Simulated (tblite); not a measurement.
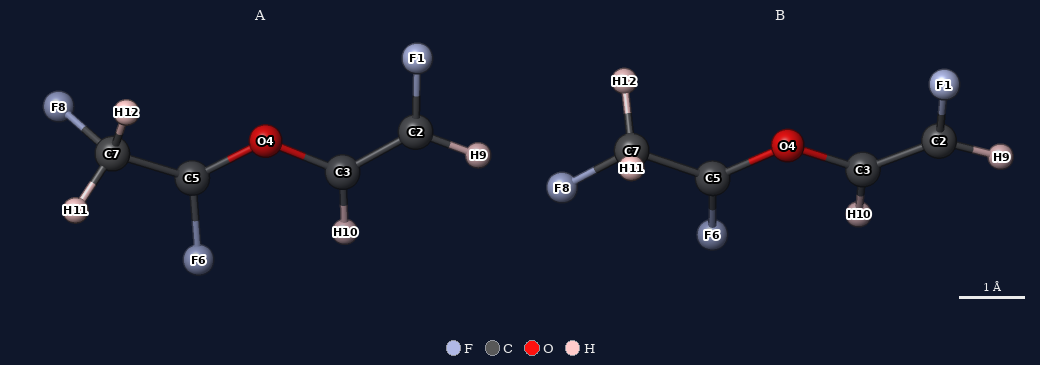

Two geometries of C4H4F3O (multiplicity 2), drawn at one scale. One is the start of a relaxation, the other its converged end. Style: ball-and-stick. Shown from a free direction.

Level of theory: tblite 0.8.0, GFN2-xTB geometry optimisation, gas phase. 

Which one is relaxed?

Structure A is the relaxed one. F8 moves most after the best rigid fit: 1.31 Å. By element the largest moves are F 1.31 Å, H 1.16 Å, O 0.22 Å, C 0.18 Å. Some distances before and after: O4–C5 1.379 → 1.335 Å, C7–F8 1.363 → 1.386 Å, C3–O4 1.364 → 1.346 Å, C7–H11 1.088 → 1.096 Å. Among the angles between lasting bonds that change: O4–C5–F6 122.0° → 115.9°, C3–O4–C5 118.1° → 122.4°, F6–C5–C7 121.2° → 117.3°. After 97 geometry steps the energy has fallen by 28.1 kJ/mol. Cost: 0.37 s on 1 thread of Arm Neoverse V2, on a shared host.
